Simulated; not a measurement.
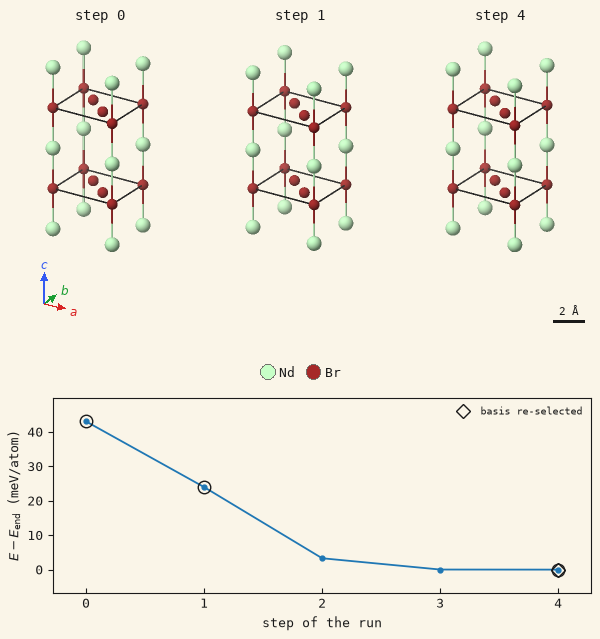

Frames of a relaxation of crystalline NdBr3 (a generated structure, set up in P6/mmm) (coarse preliminary run), marked on the history of the run. Style: ball-and-stick. Shown: the cell of the calculation, slightly off an axis.

Method: DFT PBE, scalar-relativistic, plane waves, PAW; 4f electrons in the core of a trivalent norm-conserving potential. (plane-wave cutoff 660 eV; k-point mesh 3 × 3 × 4; occupations gaussian; smearing width 0.1 eV; no spin polarisation; cell and atoms relaxed; force threshold 0.04 eV/Å; at most 70 steps)

Question: What happens along the run?

Answer: After 3 accepted moves (4 points after the start) the energy has fallen by 43.0 meV per atom. All forces vanish by symmetry, so only the cell relaxes. The pressure goes from 0.76 to 0.27 GPa. At 1 point the geometry stayed and the basis and grid were re-selected for the new cell (energy shift of less than 0.05 meV per atom at most each time). No atom moves by more than 0.005 Å relative to the cell. Cell: a = b 5.913 → 6.180 Å (+4.5 %), c 5.360 → 5.275 Å (−1.6 %). Volume +7.5 %. Some distances before and after: Br–Nd 2.680 → 2.638 Å. The space group stays P6/mmm (No. 191). From step 0 to 1: volume +2.0 %, energy −19.1 meV per atom. From step 1 to 4: volume +5.4 %, energy −24.0 meV per atom.

```csv
step,"E − E(0), meV/atom","pressure, GPa","volume, Å³/atom",note
0,0.00,0.76,40.576,
1,-19.07,2.36,41.367,
2,-39.73,0.73,42.625,
3,-43.01,0.27,43.619,
4,-43.04,0.27,43.619,"same geometry, new basis"
```

Limits of the set-up: layers or molecules are held without a dispersion correction, so their spacing is unreliable.

Time and hardware: the PBE cell relaxation behind this (4 atoms in its input) took 25 s of wall time on one thread of Arm Neoverse V1, with a peak memory of 0.44 GiB. Launch command: `dft run input.yaml --threads 1 --pin off --max-ram 2560MiB --backend cpu --events-out ev --progress --plain --runs-dir out`. The host was shared with other jobs. The program was a development build.
